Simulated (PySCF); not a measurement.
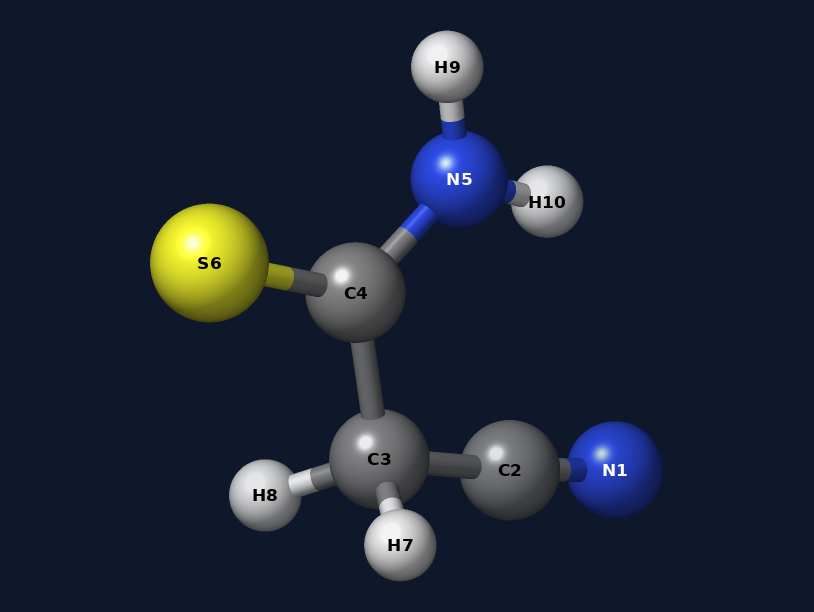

The geometry was computed by an optimisation with PBE0-D3(BJ)/def2-SVP. No frequency run is at hand to confirm it as a minimum. Method: B3LYP/pcJ-1 indirect spin-spin coupling, non-relativistic, gas phase (PySCF 2.14.0). Isotopes: 13C, 1H, 15N, 33S.

Give the spin–spin coupling constants of these pairs, with the number of bonds between them: N1/C2, N5/H9, C3/N5, N1/H7, N5/H7.

```csv
pair,bonds apart,J (Hz)
"N1, C2",1,−18.1
"N5, H9",1,−100.2
"C3, N5",2,−6.2
"N1, H7",3,−1.7
"N5, H7",3,−0.7
```

Time and hardware: the B3LYP/pcJ-1 indirect spin-spin coupling run behind this (10 atoms in its input) took 42 s on one thread (processor not recorded).
